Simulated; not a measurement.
# Y2GeC2: one candidate structure, part 2 of 3

Aim: relax Y2GeC2 from this start, ThCr2Si2 type (I4/mmm, No. 139), and see where it ends.

DFT PBE, scalar-relativistic, plane waves, PAW. Earlier steps stand in the parts before.

## 3. A loose first relaxation

input.yaml

```yaml
crystal:
  lattice:
    - [-2.0048057698, 2.0048057698, 5.2601339504]
    - [2.0048057698, -2.0048057698, 5.2601339504]
    - [2.0048057698, 2.0048057698, -5.2601339504]
  atoms:
    - { symbol: "Y", position: [0.25, 0.75, 0.5] }
    - { symbol: "Y", position: [0.75, 0.25, 0.5] }
    - { symbol: Ge, position: [0.0, 0.0, 0.0] }
    - { symbol: C, position: [0.626, 0.626, 0.0] }
    - { symbol: C, position: [0.374, 0.374, 0.0] }
basis:
  ecutwfc: 420
kpoints:
  mp_grid: { grid: [6, 6, 6] }
hamiltonian:
  xc: pbe
scf:
  occupations: { method: gaussian, width: 0.1 }
  lower_state_search: "off"
output:
  forces: true
  stress: true
  eigenvalues: true
relax:
  adjacent_minimum: "off"
  f_tol: 0.04
  max_steps: 70
  cell: { stress_tol: 0.4 }
```

Command:

```bash
$ dft run input.yaml --threads 1 --pin off --max-ram 2560MiB --backend cpu --events-out ev --progress --plain --runs-dir out
```

What it wrote:

```text
Warning: RAYON_NUM_THREADS=1 ignored (pool sized by the plan → 1); use --threads N
basis.fft_grid_basis auto: the FFT boxes are laid along the combinations [[1, 0, 1], [0, 1, 1], [0, 0, 1]] of the cell's own vectors, 4.010, 4.010 and 5.976 Å long. The dense box has 27×27×40 points. Along the cell's own vectors, as sized, it would have 40×40×40, 2.19 times as many. Of the 16 symmetry operations that the crystal satisfies within crystal.symmetry.tolerance (time reversal apart; of a slab, those that keep its plane) the dense box along the cell's own vectors carries 16, and the one as laid loses 12 of those. basis.fft_grid_basis: typed keeps the cell's own vectors: state it where this run's energies or levels are differenced outside the engine with another run's, or held beside a run that keeps those vectors.
Engine: dft, aarch64-unknown-linux-gnu
Pseudopotentials: kind: paw
Pseudopotential: Y, paw, valence charge 11, recommended cutoff 420 eV (normal), Y.paw
Pseudopotential: Ge, paw, valence charge 14, recommended cutoff 420 eV (normal), Ge.paw
Pseudopotential: C, paw, valence charge 4, recommended cutoff 420 eV (normal), C.paw
Functional definition: PBE
  parameter kappa = 0.804
  parameter beta = 0.06672455060314922
  exchange = pbe_x(kappa = kappa, mu = beta*pi^2/3)
  correlation = pbe_c(beta = beta)
Crystal: 5 atoms, lattice volume = 84.567 Å³
Basis set: ecut = 420 eV, 1637 PW (Γ), FFT grids on a1+a3, a2+a3, a3, exchange–correlation on 54×54×80 points (8 copies of the dense FFT grid, shifted against one another)
Bands: 27, of which v1, the nominal top of the filled ones, is band 22 counted from 1 (21 counted from 0)
Symmetry: 16 space group operations
Space group: I4/mmm (ITA 139), of the structure as read, at distance tolerance 4.4e-5 Å
k-points: 30 of 216
Non-local potential: Y, projectors of the file, l = 0: 3, l = 1: 2, l = 2: 2, l = 3: 1
Non-local potential: Ge, projectors of the file, l = 0: 2, l = 1: 2, l = 2: 3, l = 3: 1
Non-local potential: C, projectors of the file, l = 0: 2, l = 1: 2, l = 2: 1
PAW form: soft (Blöchl's): semilocal exchange-correlation on the pseudo side does not see the compensation charge
PAW one-centre angular grid: Y, 590 points (default); XC on 64 Gauss nodes
PAW one-centre angular grid: Ge, 590 points (default); XC on 64 Gauss nodes
PAW one-centre angular grid: C, 110 points (default); XC on 64 Gauss nodes
Initial density: superposition of atomic densities (neutral atoms: chi_scale 0, normalization atom), corrected by the library's trained network
Initial wavefunctions: pseudopotential atomic-orbital guess
Functional: x = pbe(κ = 0.804, μ = 0.2195149727645171), c = pbe(β = 0.06672455060314922)
SCF iter   1: F=—  HF=-12488.864482 eV  |F-HF|=—  |Δ(HF+E_count)|=         —  Δρ=4.80e-3  dr2=5.90e-2  ethr=1.77e-3  ⟨swp⟩=5.3  Hψ=3345  notcnv=0
preconditioner: auto → Kerker (q_TF=auto, 2.447 Å⁻¹)  [metal: Δε(μ)=0.088 eV  Ē_g=16.417 eV  σ=0.100 eV  W_gap=0.46  n_scr=24 (ndim 8)  ℏωp=25.5 eV  f_vac=0.000  D(μ)=1.91/eV (n_scr^D=10)]
SCF iter   2: F=—  HF=-12488.856772 eV  |F-HF|=—  |Δ(HF+E_count)|=   7.71e-3  Δρ=2.74e-3  dr2=2.16e-2  ethr=1.34e-4  ⟨swp⟩=1.0  Hψ=1051  notcnv=0
SCF iter   3: F=—  HF=-12488.852770 eV  |F-HF|=—  |Δ(HF+E_count)|=   4.00e-3  Δρ=4.69e-4  dr2=3.82e-4  ethr=4.92e-5  ⟨swp⟩=2.0  Hψ=962  notcnv=0
SCF iter   4: F=—  HF=-12488.852747 eV  |F-HF|=—  |Δ(HF+E_count)|=   2.31e-5  Δρ=1.44e-4  dr2=1.59e-5  ethr=8.69e-7  ⟨swp⟩=2.0  Hψ=1391  notcnv=0
SCF iter   5: F=—  HF=-12488.852755 eV  |F-HF|=—  |Δ(HF+E_count)|=   8.34e-6  Δρ=6.90e-5  dr2=4.47e-6  ethr=3.61e-8  ⟨swp⟩=2.0  Hψ=1344  notcnv=0
SCF iter   6: F=—  HF=-12488.852755 eV  |F-HF|=—  |Δ(HF+E_count)|=   1.49e-7  Δρ=2.94e-5  dr2=1.17e-6  ethr=1.02e-8  ⟨swp⟩=2.0  Hψ=1151  notcnv=0
SCF iter   7: F=—  HF=-12488.852755 eV  |F-HF|=—  |Δ(HF+E_count)|=   1.59e-7  Δρ=8.53e-6  dr2=1.13e-7  ethr=2.66e-9  ⟨swp⟩=2.4  Hψ=1177  notcnv=0
SCF iter   8: F=-12488.852755 eV  HF=-12488.852755 eV  |F-HF|=1.06e-10  |Δ(HF+E_count)|=   1.55e-8  Δρ=1.78e-6  dr2=3.77e-9  ethr=2.27e-10  ⟨swp⟩=6.5  Hψ=2723  notcnv=0
the search or the solves at the SCF's close seem to have found levels that the self-consistency loop had missed (the run counts 1). By its estimate they hold under 1e-12 electrons; where the run keeps them, the occupations were computed again with them
SCF 1 converged in 8 iterations: F = -12488.852755 eV  dr2 = 3.77e-9
relax step   1: F+E_penalty+E_count = -12488.85275548 eV  Δ(F+E_penalty+E_count) = +0.000e0 eV  max|allowed force component| = 2.497e-1 eV/Å  Δτ_max = 0.0000 Å  P = +9.047 GPa  Ω = 84.567 Å³  (8 SCF iters, dr2 threshold 1.00e-7 eV, accepted)
Crystal: 5 atoms, lattice volume = 89.908 Å³
Basis set: ecut = 420 eV, 1709 PW (Γ), FFT grids on a1+a3, a2+a3, a3, exchange–correlation on 54×54×80 points (8 copies of the dense FFT grid, shifted against one another)
Initial density: handed on by an earlier stage of this run
Initial wavefunctions: those handed on with the density
iter 1 solved again at ethr=9.19e-4 eV; its pass at ethr=3.10e-3 eV (dr2=4.04e-1 eV) is discarded
SCF iter   1: F=—  HF=-12489.646564 eV  |F-HF|=—  |Δ(HF+E_count)|=         —  Δρ=1.13e-2  dr2=4.03e-1  ethr=9.19e-4  ⟨swp⟩=1.0  Hψ=5067  notcnv=0
preconditioner: auto → Kerker (q_TF=auto, 2.422 Å⁻¹)  [metal: Δε(μ)=0.062 eV  Ē_g=5.714 eV  σ=0.100 eV  W_gap=0.33  n_scr=22 (ndim 8)  ℏωp=16.6 eV  f_vac=0.000  D(μ)=2.16/eV (n_scr^D=10)]
SCF iter   2: F=—  HF=-12489.597963 eV  |F-HF|=—  |Δ(HF+E_count)|=   4.86e-2  Δρ=6.73e-3  dr2=1.55e-1  ethr=9.16e-4  ⟨swp⟩=1.0  Hψ=810  notcnv=0
SCF iter   3: F=—  HF=-12489.566253 eV  |F-HF|=—  |Δ(HF+E_count)|=   3.17e-2  Δρ=1.27e-3  dr2=2.62e-3  ethr=3.53e-4  ⟨swp⟩=2.0  Hψ=1104  notcnv=0
SCF iter   4: F=—  HF=-12489.565661 eV  |F-HF|=—  |Δ(HF+E_count)|=   5.92e-4  Δρ=5.36e-4  dr2=3.23e-4  ethr=5.95e-6  ⟨swp⟩=2.0  Hψ=1537  notcnv=0
SCF iter   5: F=—  HF=-12489.565647 eV  |F-HF|=—  |Δ(HF+E_count)|=   1.46e-5  Δρ=2.10e-4  dr2=5.91e-5  ethr=7.34e-7  ⟨swp⟩=2.1  Hψ=1325  notcnv=0
SCF iter   6: F=—  HF=-12489.565651 eV  |F-HF|=—  |Δ(HF+E_count)|=   4.67e-6  Δρ=5.97e-5  dr2=5.66e-6  ethr=1.34e-7  ⟨swp⟩=2.1  Hψ=989  notcnv=0
SCF iter   7: F=-12489.565652 eV  HF=-12489.565652 eV  |F-HF|=7.99e-9  |Δ(HF+E_count)|=   1.03e-6  Δρ=1.29e-5  dr2=1.38e-7  ethr=1.14e-9  ⟨swp⟩=4.3  Hψ=3538  notcnv=0
SCF 2 converged in 7 iterations: F = -12489.565652 eV  dr2 = 1.38e-7
relax step   2: F+E_penalty+E_count = -12489.56565229 eV  Δ(F+E_penalty+E_count) = -7.129e-1 eV  max|allowed force component| = 1.040e-1 eV/Å  Δτ_max = 0.0087 Å  P = +2.090 GPa  Ω = 89.908 Å³  energy of the carried Pulay correction = -3.908e-3 eV  (7 SCF iters, dr2 threshold 5.00e-7 eV, accepted)
Crystal: 5 atoms, lattice volume = 90.312 Å³
Basis set: ecut = 420 eV, 1753 PW (Γ), FFT grids on a1+a3, a2+a3, a3, exchange–correlation on 54×54×80 points (8 copies of the dense FFT grid, shifted against one another)
iter 1 solved again at ethr=2.50e-4 eV; its pass at ethr=3.10e-3 eV (dr2=1.10e-1 eV) is discarded
SCF iter   1: F=—  HF=-12489.908018 eV  |F-HF|=—  |Δ(HF+E_count)|=         —  Δρ=6.70e-3  dr2=1.09e-1  ethr=2.50e-4  ⟨swp⟩=1.0  Hψ=4797  notcnv=0
preconditioner: auto → Kerker (q_TF=auto, 2.420 Å⁻¹)  [metal: Δε(μ)=0.030 eV  Ē_g=5.682 eV  σ=0.100 eV  W_gap=0.17  n_scr=14 (ndim 8)  ℏωp=16.6 eV  f_vac=0.000  D(μ)=3.19/eV (n_scr^D=30)]
SCF iter   2: F=—  HF=-12489.898293 eV  |F-HF|=—  |Δ(HF+E_count)|=   9.73e-3  Δρ=3.91e-3  dr2=3.80e-2  ethr=2.49e-4  ⟨swp⟩=1.0  Hψ=810  notcnv=0
SCF iter   3: F=—  HF=-12489.893146 eV  |F-HF|=—  |Δ(HF+E_count)|=   5.15e-3  Δρ=5.47e-4  dr2=4.39e-4  ethr=8.63e-5  ⟨swp⟩=1.8  Hψ=872  notcnv=0
SCF iter   4: F=—  HF=-12489.893230 eV  |F-HF|=—  |Δ(HF+E_count)|=   8.38e-5  Δρ=2.20e-4  dr2=4.52e-5  ethr=9.97e-7  ⟨swp⟩=2.0  Hψ=1424  notcnv=0
SCF iter   5: F=—  HF=-12489.893194 eV  |F-HF|=—  |Δ(HF+E_count)|=   3.55e-5  Δρ=1.01e-4  dr2=1.57e-5  ethr=1.03e-7  ⟨swp⟩=2.0  Hψ=1223  notcnv=0
SCF iter   6: F=—  HF=-12489.893193 eV  |F-HF|=—  |Δ(HF+E_count)|=   1.64e-6  Δρ=2.77e-5  dr2=1.40e-6  ethr=3.56e-8  ⟨swp⟩=2.5  Hψ=1274  notcnv=0
SCF iter   7: F=-12489.893193 eV  HF=-12489.893193 eV  |F-HF|=9.43e-9  |Δ(HF+E_count)|=   2.92e-8  Δρ=6.70e-6  dr2=6.86e-8  ethr=1.14e-9  ⟨swp⟩=5.1  Hψ=3254  notcnv=0
SCF 3 converged in 7 iterations: F = -12489.893193 eV  dr2 = 6.86e-8
relax step   3: F+E_penalty+E_count = -12489.89319273 eV  Δ(F+E_penalty+E_count) = -3.275e-1 eV  max|allowed force component| = 2.770e-1 eV/Å  Δτ_max = 0.0061 Å  P = +0.903 GPa  Ω = 90.312 Å³  energy of the carried Pulay correction = -4.193e-3 eV  (7 SCF iters, dr2 threshold 5.00e-7 eV, accepted)
[... from here on, the SCF cycles and remarks between the steps are left out ...]
relax step   4: F+E_penalty+E_count = -12490.23115178 eV  Δ(F+E_penalty+E_count) = -3.380e-1 eV  max|allowed force component| = 1.192e0 eV/Å  Δτ_max = 0.0590 Å  P = +0.394 GPa  Ω = 88.411 Å³  energy of the carried Pulay correction = -2.837e-3 eV  (7 SCF iters, dr2 threshold 5.00e-7 eV, accepted)
relax step   5: F+E_penalty+E_count = -12490.92149027 eV  Δ(F+E_penalty+E_count) = -6.903e-1 eV  max|allowed force component| = 3.083e0 eV/Å  Δτ_max = 0.1160 Å  P = +0.109 GPa  Ω = 85.345 Å³  energy of the carried Pulay correction = -5.842e-4 eV  (7 SCF iters, dr2 threshold 5.00e-7 eV, accepted)
relax step   6: F+E_penalty+E_count = -12492.44129458 eV  Δ(F+E_penalty+E_count) = -1.520e0 eV  max|allowed force component| = 4.288e0 eV/Å  Δτ_max = 0.1828 Å  P = +2.908 GPa  Ω = 81.704 Å³  energy of the carried Pulay correction = +2.198e-3 eV  (7 SCF iters, dr2 threshold 5.00e-7 eV, accepted)
relax step   7: F+E_penalty+E_count = -12492.73767166 eV  Δ(F+E_penalty+E_count) = -2.964e-1 eV  max|allowed force component| = 8.817e0 eV/Å  Δτ_max = 0.1949 Å  P = +16.460 GPa  Ω = 80.354 Å³  energy of the carried Pulay correction = +3.261e-3 eV  (8 SCF iters, dr2 threshold 5.00e-7 eV, accepted)
relax step   8: F+E_penalty+E_count = -12493.44039220 eV  Δ(F+E_penalty+E_count) = -7.027e-1 eV  max|allowed force component| = 1.165e0 eV/Å  Δτ_max = 0.0440 Å  P = +0.099 GPa  Ω = 89.166 Å³  energy of the carried Pulay correction = -3.379e-3 eV  (7 SCF iters, dr2 threshold 5.00e-7 eV, accepted)
relax step   9: F+E_penalty+E_count = -12493.50800224 eV  Δ(F+E_penalty+E_count) = -6.761e-2 eV  max|allowed force component| = 4.975e-1 eV/Å  Δτ_max = 0.0244 Å  P = -0.780 GPa  Ω = 89.379 Å³  energy of the carried Pulay correction = -3.531e-3 eV  (7 SCF iters, dr2 threshold 5.00e-7 eV, accepted)
relax step  10: F+E_penalty+E_count = -12493.53836016 eV  Δ(F+E_penalty+E_count) = -3.036e-2 eV  max|allowed force component| = 2.567e-1 eV/Å  Δτ_max = 0.0283 Å  P = +0.316 GPa  Ω = 87.821 Å³  energy of the carried Pulay correction = -2.410e-3 eV  (6 SCF iters, dr2 threshold 5.00e-7 eV, accepted)
relax step  11: F+E_penalty+E_count = -12493.53906887 eV  Δ(F+E_penalty+E_count) = -7.087e-4 eV  max|allowed force component| = 1.745e-3 eV/Å  Δτ_max = 0.0060 Å  P = +0.022 GPa  Ω = 87.858 Å³  energy of the carried Pulay correction = -2.437e-3 eV  (5 SCF iters, dr2 threshold 5.00e-7 eV, accepted)
relax step  12: F+E_penalty+E_count = -12493.69590812 eV  Δ(F+E_penalty+E_count) = -1.568e-1 eV  max|allowed force component| = 7.418e-2 eV/Å  Δτ_max = 0.0000 Å  P = +1.846 GPa  Ω = 87.858 Å³  stress off target by 2.74e0 GPa  SCF on the basis re-selected at this cell (its energy is not comparable with the rows above)  (7 SCF iters)
relax step  13: F+E_penalty+E_count = -12493.71334789 eV  Δ(F+E_penalty+E_count) = -1.744e-2 eV  max|allowed force component| = 6.459e-1 eV/Å  Δτ_max = 0.0015 Å  P = +0.281 GPa  Ω = 90.105 Å³  energy of the carried Pulay correction = -1.996e-3 eV  (6 SCF iters, dr2 threshold 5.00e-7 eV, accepted)
relax step  14: F+E_penalty+E_count = -12493.71733437 eV  Δ(F+E_penalty+E_count) = -3.986e-3 eV  max|allowed force component| = 1.297e-2 eV/Å  Δτ_max = 0.0061 Å  P = +0.021 GPa  Ω = 89.847 Å³  energy of the carried Pulay correction = -1.746e-3 eV  (5 SCF iters, dr2 threshold 5.00e-7 eV, accepted)
iter 1 solved again at ethr=5.09e-8 eV; its pass at ethr=3.10e-3 eV (dr2=2.24e-5 eV) is discarded
SCF iter   1: F=—  HF=-12493.717710 eV  |F-HF|=—  |Δ(HF+E_count)|=         —  Δρ=4.93e-4  dr2=6.53e-6  ethr=5.09e-8  ⟨swp⟩=3.3  Hψ=5613  notcnv=0
preconditioner: auto → Kerker (q_TF=auto, 2.422 Å⁻¹)  [metal: Δε(μ)=0.050 eV  Ē_g=16.428 eV  σ=0.100 eV  W_gap=0.26  n_scr=14 (ndim 8)  ℏωp=24.8 eV  f_vac=0.000  D(μ)=1.72/eV (n_scr^D=14)]
SCF iter   2: F=—  HF=-12493.718829 eV  |F-HF|=—  |Δ(HF+E_count)|=   1.12e-3  Δρ=2.50e-4  dr2=1.58e-6  ethr=1.48e-8  ⟨swp⟩=2.0  Hψ=938  notcnv=0
SCF iter   3: F=—  HF=-12493.719211 eV  |F-HF|=—  |Δ(HF+E_count)|=   3.82e-4  Δρ=1.37e-5  dr2=3.50e-8  ethr=3.58e-9  ⟨swp⟩=2.0  Hψ=990  notcnv=0
SCF iter   4: F=—  HF=-12493.719212 eV  |F-HF|=—  |Δ(HF+E_count)|=   9.25e-7  Δρ=2.98e-6  dr2=7.10e-9  ethr=7.27e-12  ⟨swp⟩=6.2  Hψ=3261  notcnv=0
SCF iter   5: F=-12493.719212 eV  HF=-12493.719212 eV  |F-HF|=4.64e-10  |Δ(HF+E_count)|=   2.45e-8  Δρ=1.14e-6  dr2=1.10e-9  ethr=7.27e-12  ⟨swp⟩=4.0  Hψ=2653  notcnv=0
SCF 15 converged in 5 iterations: F = -12493.719212 eV  dr2 = 1.10e-9
relax step  15: F+E_penalty+E_count = -12493.71921183 eV  Δ(F+E_penalty+E_count) = -1.877e-3 eV  max|allowed force component| = 1.352e-2 eV/Å  Δτ_max = 0.0000 Å  P = +0.021 GPa  Ω = 89.847 Å³  stress off target by 5.95e-2 GPa  SCF on the basis re-selected at this cell (its energy is not comparable with the rows above)  (5 SCF iters)
basis re-selected at this cell: Δ(F+E_penalty+E_count) = -1.877e-3 eV, ΔP = -0.000 GPa vs the last step (what re-selecting the basis moved, of the pressure what is left beyond the Pulay correction that the steps carried, after the strain that the cell walked since its last selection, with what the two solves' SCF thresholds leave and, on support functions, any second-order correction that the steps lacked; it is no measure of the basis error at this ecutwfc). This SCF's stress stands 5.95e-2 GPa from its target on what of the cell is left free (relax.cell.stress_tol is 4.00e-1 GPa) and its largest allowed force component is 1.35e-2 eV/Å (relax.f_tol is 4.00e-2 eV/Å): within both
SCF converged after 5 iterations
Free energy (F): -12493.719212 eV
Harris-Foulkes:  -12493.719212 eV  (|F-HF|=4.64e-10)
Internal energy: -12493.710607 eV  (E = F + TS)
E sigma→0 (E₀):  -12493.714909 eV
Entropy (-TS):   -0.008605 eV (-1.721 meV/atom)
Fermi energy:    10.607144 eV
--- Per-component energies (eV) ---
  E_band       = -294.189616
  E_kinetic    = 895.227646
  E_local      = -3591.032533  (includes V_loc(G=0)·N_el)
  E_nonlocal   = 572.970463
  E_hartree    = 1420.040355
  E_xc         = -518.205469
  E_vxc        = -581.546704  (∫ρ·V_xc dr)
  E_paw        = -7867.055470  (= ΣΔE_a)
  E_vpaw       = -429.888120  (= ΣTr[D̂ρ^β])
  E_aug_tail   = 0.000355  (compensation charges beyond the density's cutoff)
  E_ewald      = -3405.655953
  E_smearing   = -0.008605  (= −TS)
  E_closure    = 0.000000  (closes the sum)
  Σ components = -12493.719212   (vs F -12493.719212, Δ=0.00e0)
--- Forces (eV/Å), atoms counted from 1 ---
  atom   1  Y     -0.00000000    -0.00000000     0.00000000
  atom   2  Y      0.00000000    -0.00000000    -0.00000000
  atom   3  Ge     0.00000000     0.00000000    -0.00000000
  atom   4  C      0.00000000     0.00000000    -0.01351803
  atom   5  C     -0.00000000     0.00000000     0.01351803
  max |Σ_I F_I| component: 1.39e-17 eV/Å
--- Stress (GPa, compression-positive) ---
        0.059516      -0.000000       0.000000
       -0.000000       0.059516      -0.000000
        0.000000      -0.000000      -0.057318
  P = ⅓ Tr σ = 0.0206 GPa (0.206 kbar)
--- Band table (eV; the first three rows and the last of 30) ---
  k-point 0: bands = ["-32.1023", "-32.0207", "-12.6407", "-12.6407", "-12.5784", "-12.5758", "-12.5134", "-12.1966", "-12.1966", "-12.0447", "-12.0174", "-11.9125", "-11.9125", "-3.7639", "2.5452", "3.8345", "6.0222", "6.0222", "7.1278", "10.2132", "10.2700", "10.5284", "10.5284", "11.5245", "12.3059", "12.3059", "14.7176"]
  k-point 1: bands = ["-32.0933", "-32.0292", "-12.6344", "-12.6169", "-12.5793", "-12.5688", "-12.5146", "-12.2314", "-12.1205", "-12.0730", "-12.0355", "-11.9967", "-11.8960", "-3.7052", "2.5384", "3.9856", "6.1492", "6.3827", "7.2855", "9.0288", "10.0290", "10.4056", "10.9345", "11.5015", "12.2505", "12.6403", "14.3590"]
  k-point 2: bands = ["-32.0754", "-32.0461", "-12.6155", "-12.5863", "-12.5836", "-12.5515", "-12.5197", "-12.3041", "-12.2658", "-12.1310", "-11.9579", "-11.9453", "-11.8647", "-3.6049", "2.7733", "4.2882", "6.0812", "6.3853", "7.1136", "9.6043", "9.7981", "9.9740", "10.2359", "11.2969", "11.8450", "13.8894", "14.1661"]
  k-point 29: bands = ["-32.0897", "-32.0320", "-12.5932", "-12.5932", "-12.5833", "-12.5264", "-12.5131", "-12.2961", "-12.2961", "-12.2437", "-11.9198", "-11.8753", "-11.8753", "-3.5770", "3.0134", "3.2090", "6.5714", "6.5714", "7.0029", "10.5264", "10.5264", "10.6962", "10.8083", "10.9366", "11.3559", "11.3559", "14.9991"]
--- Relaxed structure (13 steps of the walk, 13 accepted, 2 SCFs on fresh bases) ---
  F+E_penalty+E_count = -12493.71921183 eV   max|allowed force component| = 1.352e-2 eV/Å   (the final SCF, on the basis selected at the relaxed cell)
  cell:  # Å, volume = 89.8465 Å³
    - [-2.4440685324173503, 2.4440685324173503, 3.7602318960225607]
    - [2.4440685324173503, -2.4440685324173503, 3.7602318960225607]
    - [2.4440685324173503, 2.4440685324173503, -3.7602318960225607]
  atoms:
    - { symbol: Y, position: [0.25, 0.75, 0.49999999999999994] }
    - { symbol: Y, position: [0.75, 0.25, 0.49999999999999994] }
    - { symbol: Ge, position: [-9.852384812532416e-19, -9.852384812532418e-19, -1.0871180634072147e-34] }
    - { symbol: C, position: [0.5853439002226788, 0.5853439002226788, 1.2155276899750478e-34] }
    - { symbol: C, position: [0.4146560997773211, 0.4146560997773211, 1.4335043141084486e-34] }
```

It took 82 s on 1 thread of Arm Neoverse V1, shared host; peak memory 0.4 GiB.

Step by step:

| step | E - E(step 1) (eV/cell) | largest force component (eV/Å) | pressure (GPa) | volume (Å³) |
| --- | --- | --- | --- | --- |
| 1 | 0.0000 | 0.2497 | 9.05 | 84.57 |
| 2 | -0.7129 | 0.1040 | 2.09 | 89.91 |
| 3 | -1.0404 | 0.2770 | 0.90 | 90.31 |
| 4 | -1.3784 | 1.1924 | 0.39 | 88.41 |
| 5 | -2.0687 | 3.0830 | 0.11 | 85.34 |
| 6 | -3.5885 | 4.2880 | 2.91 | 81.70 |
| 7 | -3.8849 | 8.8175 | 16.46 | 80.35 |
| 8 | -4.5876 | 1.1646 | 0.10 | 89.17 |
| 9 | -4.6552 | 0.4975 | -0.78 | 89.38 |
| 10 | -4.6856 | 0.2567 | 0.32 | 87.82 |
| 11 | -4.6863 | 0.0017 | 0.02 | 87.86 |
| 12 | -4.8432 | 0.0742 | 1.85 | 87.86 |
| 13 | -4.8606 | 0.6459 | 0.28 | 90.11 |
| 14 | -4.8646 | 0.0130 | 0.02 | 89.85 |
| 15 | -4.8665 | 0.0135 | 0.02 | 89.85 |

Step 1 is the start. Steps 12, 15 each repeat the geometry before them on a plane-wave basis chosen anew, so the energy can jump there without any move.

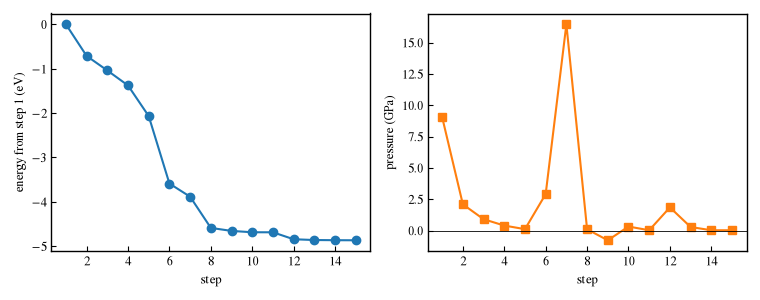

Energy and pressure along the relaxation.

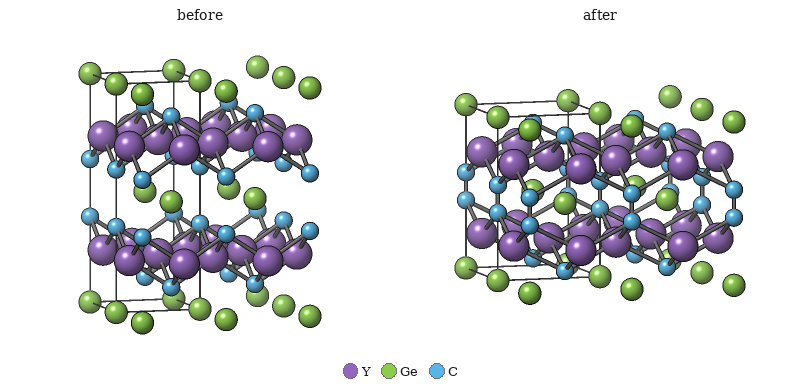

The structure before (left) and after (right) the relaxation, drawn at the same scale.

Lengths and angles in the start's conventional setting:

|  | before | after | change |
| --- | --- | --- | --- |
| a (Å) | 4.010 | 4.888 | +21.9 % |
| b (Å) | 4.010 | 4.888 | +21.9 % |
| c (Å) | 10.520 | 7.520 | -28.5 % |
| volume (Å³/atom) | 16.91 | 17.97 | +6.2 % |
| shortest distance (Å) | 2.392 | 1.284 | -46.3 % |
| space group (0.01 Å) | I4/mmm | I4/mmm | same |

The run keeps the 16 symmetry operations of the start, so it could not have lowered the symmetry.

(Continued in part 3 of 3.)
